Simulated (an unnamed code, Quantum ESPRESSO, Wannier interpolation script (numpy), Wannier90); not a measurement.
# 1T CrSeTe monolayer: anomalous Hall and Nernst conductivities from Wannier functions, part 3 of 4

How large a transverse current does the Berry curvature of 1T CrSeTe monolayer drive, and how does it follow the filling?

Quantum ESPRESSO and Wannier90; PBE with U = 1.75 eV on Cr, plane waves, spinors with spin–orbit coupling; Wannier interpolation.

So far. Step 4 (The state with spin–orbit coupling): The run ends ferromagnetic, in the typed pattern.

### 10. Hall conductivity by postw90

Level of this step: PBE+U plane-wave DFT on spinors with spin-orbit coupling, PseudoDojo norm-conserving fully relativistic potentials; Wannier interpolation, rigid bands, intrinsic parts; majority spin along the axis (Wannier90).

postw90 sums the same curvature point by point at zero temperature, here on a coarse mesh as a check of size and sign.

Input file w.win:

```
(the same file with)
berry = true
berry_task = ahc
berry_kmesh = 50 50 1
berry_curv_adpt_kmesh = 5
berry_curv_adpt_kmesh_thresh = 100
fermi_energy_min = -0.2060
fermi_energy_max = 1.7940
fermi_energy_step = 0.1
```

Started as:

```console
$ OMP_NUM_THREADS=1 mpirun -n 4 postw90.x w > ahc.out
```

The program printed:

```text
[excerpt: banners, tables of k-points and intermediate centres left out]
                                    SYSTEM
                                    ------
                              Lattice Vectors (Ang)
                    a_1     3.557534   0.000000   0.000000
                    a_2    -1.778767   3.080915   0.000000
                    a_3     0.000000   0.000000  16.080000
                   Unit Cell Volume:     176.24416  (Ang^3)
                        Reciprocal-Space Vectors (Ang^-1)
                    b_1     1.766163   1.019695  -0.000000
                    b_2     0.000000   2.039390   0.000000
                    b_3     0.000000  -0.000000   0.390745
 *----------------------------------------------------------------------------*
 |   Site       Fractional Coordinate          Cartesian Coordinate (Ang)     |
 +----------------------------------------------------------------------------+
 | cr   1   0.00000   0.00000   0.51148   |    0.00000   0.00000   8.22461    |
 | se   1   0.33333   0.66667   0.59764   |   -0.00000   2.05394   9.61000    |
 | te   1   0.66667   0.33333   0.39088   |    1.77877   1.02697   6.28539    |
 *----------------------------------------------------------------------------*
 *-------------------------------- POSTW90 -----------------------------------*
 |  Number of Wannier Functions               :                28             |
 |  Number of electrons per state             :                 1             |
 |  Scissor shift applied to conduction bands :             0.000             |
 |  Number of valence bands                   :       not defined             |
 |  Fermi energy     :      21 steps from   -0.206 to    1.794 eV             |
 |  Output verbosity (1=low, 5=high)          :                 1             |
[... cut ...]
 ==========    -1.6652    -0.8335    51.9079
 Fermi energy (ev):    0.7940
  Points triggering refinement:    0( 0.00%)
 AHC (S/cm)       x          y          z
 ==========    -1.6253     0.2759    47.4642
 Fermi energy (ev):    0.8940
  Points triggering refinement:    0( 0.00%)
 AHC (S/cm)       x          y          z
 ==========    -0.4141    -0.3556    49.8226
 Fermi energy (ev):    0.9940
  Points triggering refinement:    0( 0.00%)
 AHC (S/cm)       x          y          z
 ==========    -0.9528     0.3696    48.9154
 Fermi energy (ev):    1.0940
  Points triggering refinement:    0( 0.00%)
 AHC (S/cm)       x          y          z
 ==========    -0.0230    -0.0535    45.3916
 Fermi energy (ev):    1.1940
  Points triggering refinement:    0( 0.00%)
 AHC (S/cm)       x          y          z
 ==========    -0.0626    -0.1194    58.0461
 Fermi energy (ev):    1.2940
  Points triggering refinement:    0( 0.00%)
 AHC (S/cm)       x          y          z
 ==========    -0.2584    -0.0575    52.4447
 Fermi energy (ev):    1.3940
  Points triggering refinement:    0( 0.00%)
 AHC (S/cm)       x          y          z
 ==========    -0.1022    -0.2407    61.6014
 Fermi energy (ev):    1.4940
  Points triggering refinement:    0( 0.00%)
 AHC (S/cm)       x          y          z
 ==========     0.1258     0.3604    63.3967
 Fermi energy (ev):    1.5940
  Points triggering refinement:    0( 0.00%)
 AHC (S/cm)       x          y          z
 ==========    -0.2014     0.0112    69.6244
 Fermi energy (ev):    1.6940
  Points triggering refinement:    0( 0.00%)
 AHC (S/cm)       x          y          z
 ==========     0.2954    -0.3281    84.4030
 Fermi energy (ev):    1.7940
  Points triggering refinement:    0( 0.00%)
 AHC (S/cm)       x          y          z
 ==========     0.8547    -0.5721    78.2305
 *===========================================================================*
 *===========================================================================*
 All done: postw90 exiting
```

The job ended (4 MPI ranks of Arm Neoverse V1, shared host).

T = 0 K, mesh [50, 50, 1]. The anomalous Hall conductivity, xy by shift of the Fermi energy, zero at the Fermi energy typed for the model:

```
shift of the Fermi energy (eV)  anomalous Hall conductivity, xy (e²/h)
                        -1.000                                  -0.747
                        -0.900                                  -0.282
                        -0.800                                  -0.281
                        -0.700                                   0.408
                        -0.600                                   0.452
                        -0.500                                   0.325
                        -0.400                                   0.223
                        -0.300                                   0.166
                        -0.200                                   0.172
                        -0.100                                   0.215
                         0.000                                   0.197
                         0.100                                   0.207
                         0.200                                   0.203
                         0.300                                   0.188
                         0.400                                   0.241
                         0.500                                   0.217
                         0.600                                   0.256
                         0.700                                   0.263
                         0.800                                   0.289
                         0.900                                    0.35
                         1.000                                   0.325
```

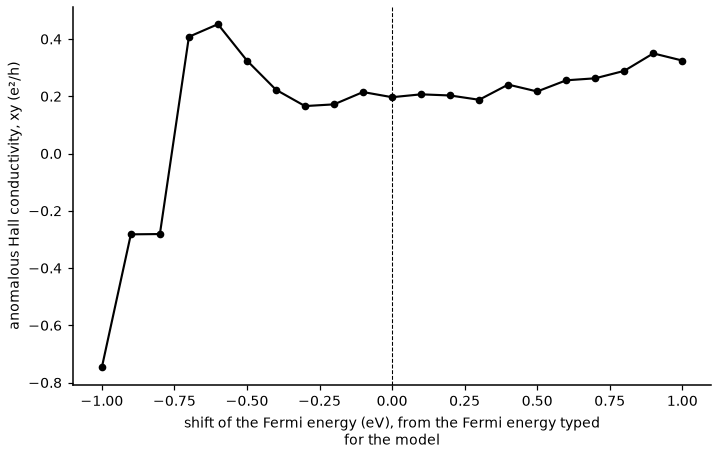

Anomalous Hall conductivity, xy against shift of the Fermi energy.

The scan is centred on the Fermi energy typed for the model. At zero temperature and on this coarse mesh it is a rough check: at zero shift it gives 0.197 against 0.193 from the script's dense sum, whose Fermi energy is moved by +59 meV.

### 11. Interpolation on dense meshes

Now the model is summed over the zone. Several meshes show the convergence; the finer ones use the symmetry of the state to skip equivalent points.

A script takes Wannier90's subspace and gauge as they are, with no iterations of its own, and reads the exact spin matrices. Pairs of states closer than 0.02 eV are damped in the spin and orbital sums (the key broadening serves the optics alone). Meshes are rounded to multiples of the Wannier mesh, and the results are averaged over the point group, which imposes its zeros and equalities. The cell holds 16.1 Å along the normal, vacuum included. Logs give S/cm of that cell; tables and results give the sheet's conductance, and components with a current or field along the normal have no meaning. The axis is that of the majority spin, which the programs print as a positive magnetization.

Input file berry.in:

```
seed = w
model = wannier90
reduce_mesh = true
fermi_energy = 0.79396
temperature = 300
threads = 4
electrons = 18
moments = -0.000 -0.000 2.986  0.000 -0.000 -0.229  0.000 -0.000 -0.126
meshes = 55 55 1  115 115 1  170 170 1
outer_window = -12.51 20.81
frozen_window = -12.51 3.79
broadening = 0.1
plane = -0.5 -0.5 -0.0  1 0 0  0 1 0
plane_points = 61
node_window = 0.2
node_mesh = 14
```

Started as:

```console
$ python berry.py berry.in
```

The program printed:

```text
Wannier interpolation of Berry-phase quantities

 bands 94, functions 28, k-points 25 (5 5 1), neighbours 8
 states in the outer window: 81 to 93; frozen: 22 to 23
 subspace: Omega_I = 30.2968 A^2 [...]; least singular value of the projections 2.11e-01; [...]; share on the trial orbitals 0.9189
 total spread 35.7028 A^2
   n      centre (A)                     spread (A^2)
   1    0.0000   -0.0008    7.1037     1.5678
   2    0.0000   -0.0052    6.9541     1.6638
   3    0.0000   -0.0035    8.2825     0.7691
   4   -0.0003   -0.0288    8.3231     1.2609
   5    0.0000   -0.0079    8.1855     0.8067
   6    0.0002   -0.0305    8.1383     1.0190
[...]
sums are averaged over 6 operations of the point group (3 with time reversal)
 Fermi level of the model for 18 electrons at 300 K: 0.8528 eV (+59 meV from the typed one)
 model ready after 2 s

 anomalous Hall conductivity at the Fermi level (S/cm)
   mesh            T = 0: yz          zx          xy    |  T: yz          zx          xy       seconds   points summed
   55   55    1          0.0         0.0        47.4  |         0.0         0.0        47.3       1.4      3025
  115  115    1          0.0         0.0        47.1  |         0.0         0.0        46.4       1.1      2500
  170  170    1          0.0         0.0        46.6  |         0.0         0.0        46.4       2.3      5250
 mesh 55 55 1: spin Hall z:xy x:yz y:zx      55.7       8.7       4.4; orbital     360.0     -16.6     185.9; Nernst   0.000   0.000   0.003
 mesh 115 115 1: spin Hall z:xy x:yz y:zx      56.3       8.7       4.5; orbital     359.9     -16.6     186.0; Nernst   0.000   0.000   0.005
 mesh 170 170 1: spin Hall z:xy x:yz y:zx      56.2       8.7       4.5; orbital     359.6     -16.6     186.0; Nernst   0.000   0.000   0.003
 largest part removed by the averaging on the shifted mesh 55 55 1 (noise of model and mesh): ahc 0, shc 1, ohc 1

 at the Fermi level, T = 300 K: states below 18.000, density of states 1.079 /eV a cell
 anomalous Nernst conductivity yz zx xy (A/(m K)):     0.000     0.000     0.003
 plasma energies xx yy zz (eV):    2.855    2.855    0.000
 spin moment of the model (muB):    0.000    0.000    2.751
 orbital moment about the atoms (muB):   0.0000   0.0000  -0.0122
 spin Hall conductivity ((hbar/e) S/cm); rows current, columns field
   x        13.1        0.0        0.0
             0.0      -13.1        8.7
             0.0       -4.5        0.0
   y         0.0      -13.1       -8.7
           -13.1        0.0        0.0
             4.5        0.0        0.0
   z         0.0       56.2        0.0
           -56.2        0.0        0.0
             0.0        0.0        0.0
 orbital (atom-centred) Hall conductivity ((hbar/e) S/cm); rows current, columns field
   x        57.3        0.0        0.0
             0.0      -57.3      -16.6
             0.0     -186.0        0.0
   y         0.0      -57.3       16.6
           -57.3        0.0        0.0
           186.0        0.0        0.0
   z         0.0      359.6        0.0
          -359.6        0.0        0.0
             0.0        0.0        0.0
 Berry curvature dipole D_ab:   0.0000   0.0039   0.0000  -0.0039   0.0000   0.0000   0.0000   0.0000   0.0000

[...]
curvature map on 61 x 61 points: largest |Omega| x y z (A^2)        2.3        3.1        9.8

 touching points of neighbouring bands within 0.2 eV: 0 found (0 s; the search isn't exhaustive)
    k (fractional)              lower band  E-EF (eV)  Chern number

 done after 9 s
```

Elapsed: 9.3 s, on 4 threads; peak memory 0.19 GiB.

Counting electrons on the dense mesh moves the Fermi energy by +59 meV from the typed one; the mesh and smearing of the self-consistent run and the miss of the model all enter. All sums of the script use the moved value.

The model follows the run's bands within 1.5 eV of the Fermi energy to 10 meV r.m.s. and 44 meV at worst, inside the 50 and 400 meV that were set as limits.

On the meshes from coarse to fine the Hall conductance at 300 K reads 0.196, 0.193 and 0.193 e²/h. The last step changes it by under 1 %, so at the Fermi energy the sum has settled for this model.

On the meshes from coarse to fine the spin Hall component z:xy at 300 K reads 0.231, 0.234 and 0.233 (hbar/e) e²/h. The last step changes it by under 1 %, so at the Fermi energy the sum has settled for this model.

T = 300 K, mesh [170, 170, 1]. Anomalous Hall conductivity, xy against shift of the Fermi energy, zero at the neutral filling:

```
shift of the Fermi energy (eV)  anomalous Hall conductivity, xy (e²/h)
                         -1.50                                    1.68
                         -1.25                                   -1.45
                         -1.00                                  -0.494
                         -0.75                                   0.388
                         -0.50                                    0.27
                         -0.25                                   0.246
                          0.00                                   0.193
                          0.25                                     0.2
                          0.50                                   0.228
                          0.75                                   0.301
                          1.00                                   0.323
                          1.25                                   0.141
                          1.50                                  -0.291
```

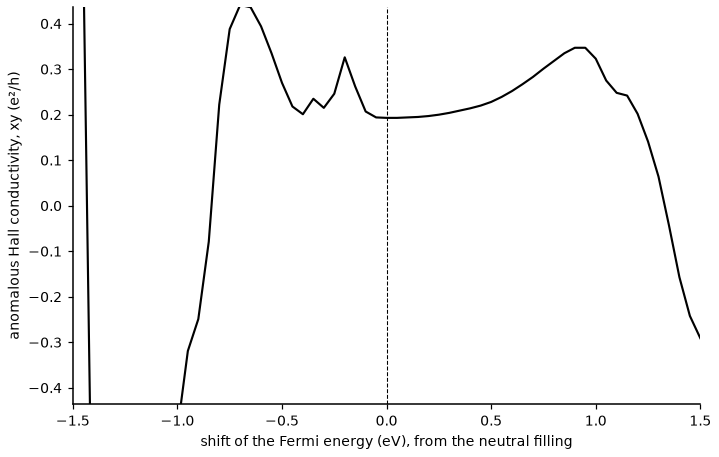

Anomalous Hall conductivity, xy against shift of the Fermi energy.

T = 300 K, mesh [170, 170, 1]. The anomalous Nernst conductivity, xy by shift of the Fermi energy, zero at the neutral filling:

```
shift of the Fermi energy (eV)  anomalous Nernst conductivity, xy (nA/K)
                          -1.4                                      6.72
                          -1.2                                     0.699
                          -1.0                                     -1.26
                          -0.8                                     -1.31
                          -0.6                                     0.288
                          -0.4                                    -0.035
                          -0.2                                    -0.047
                           0.0                                   0.00500
                           0.2                                    -0.013
                           0.4                                    -0.031
                           0.6                                   -0.0790
                           0.8                                    -0.096
                           1.0                                     0.201
                           1.2                                     0.291
                           1.4                                     0.561
```

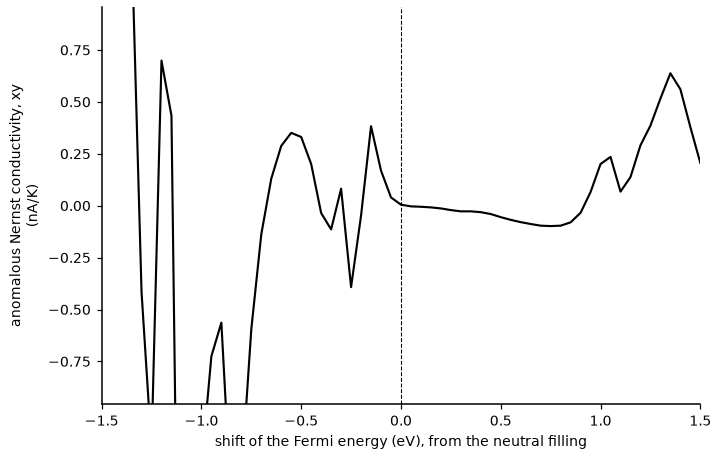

Anomalous Nernst conductivity, xy, plotted against shift of the Fermi energy.

Bands and moments of 0 K. Table of anomalous Nernst conductivity, xy by T:

```
T (K)  anomalous Nernst conductivity, xy (nA/K)
   50                                    -0.003
  100                                    -0.003
  150                                    -0.003
  200                                    -0.002
  300                                     0.005
  400                                     0.024
  500                                      0.05
```

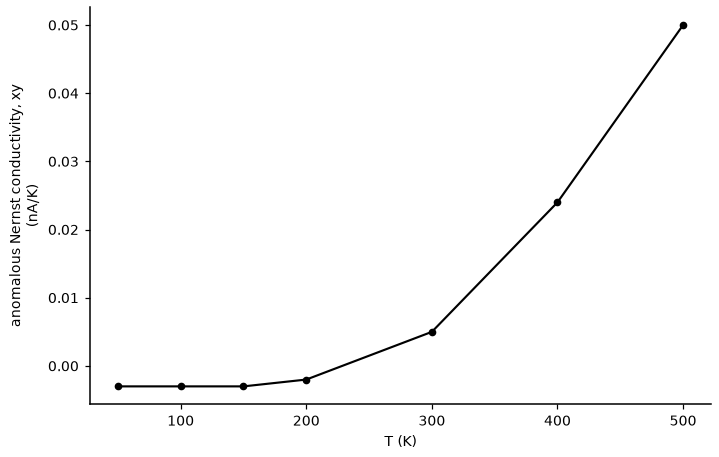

Anomalous Nernst conductivity, xy against T.

T = 300 K, mesh [170, 170, 1]. Spin Hall conductivity, z:xy against shift of the Fermi energy, zero at the neutral filling:

```
shift of the Fermi energy (eV)  spin Hall conductivity, z:xy ((hbar/e) e²/h)
                          -1.4                                        -0.428
                          -1.2                                         0.114
                          -1.0                                         0.361
                          -0.8                                         0.624
                          -0.6                                         0.627
                          -0.4                                          0.35
                          -0.2                                         0.215
                           0.0                                         0.233
                           0.2                                         0.255
                           0.4                                         0.281
                           0.6                                         0.296
                           0.8                                         0.294
                           1.0                                         0.294
                           1.2                                         0.279
                           1.4                                         0.286
```

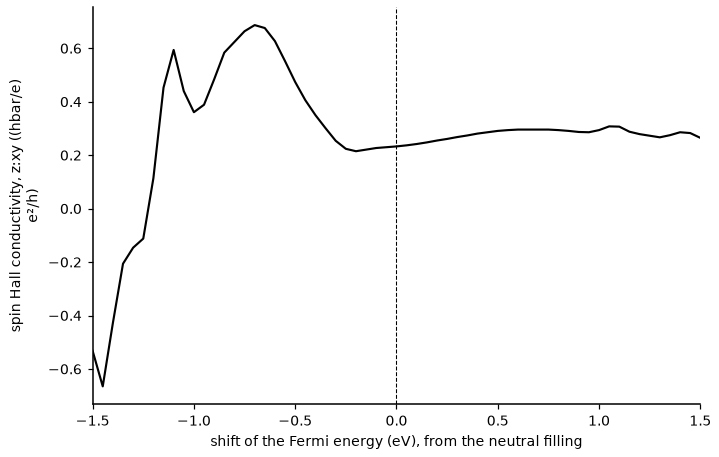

Spin Hall conductivity, z:xy, plotted against shift of the Fermi energy.

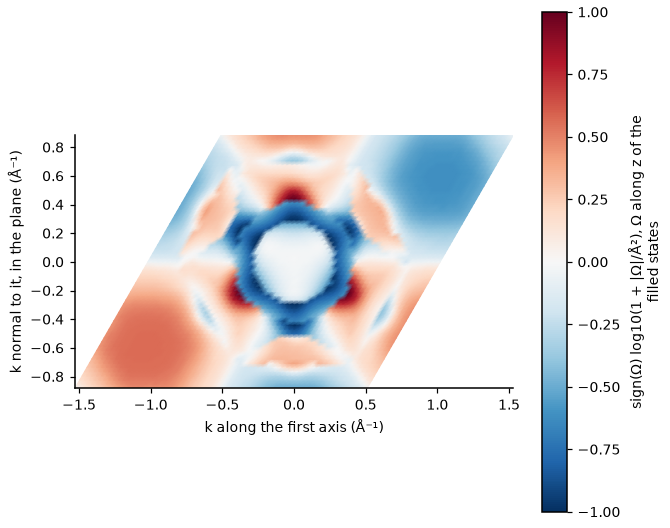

Sign(Ω) log10(1 + |Ω|/Å²), Ω along z of the filled states over k along [1.0, 0.0, 0.0] and k along [0.0, 1.0, 0.0].

(Continued in part 4 of 4.)

[Logs and program files are shortened in this print: banners, set-up blocks, solver, clock and traceback lines can be left out without a mark of their own.]

[Logs are printed without paths, hosts, clocks, repeated set-up lines and the standing remarks that a program may print on its own settings, such as how far it seeks lower states.]

[Hosts, paths, dates, database ids (printed as entryN), source tags and the programs' standing remarks are cut or masked in the printed files.]

[Where a cell is said to come from a database of computed structures, the database is the Materials Project.]

[Lattice constants of own cells that a recipe calls measured were typed without a cited source.]

[This study's Quantum ESPRESSO runs used version 7.5.]
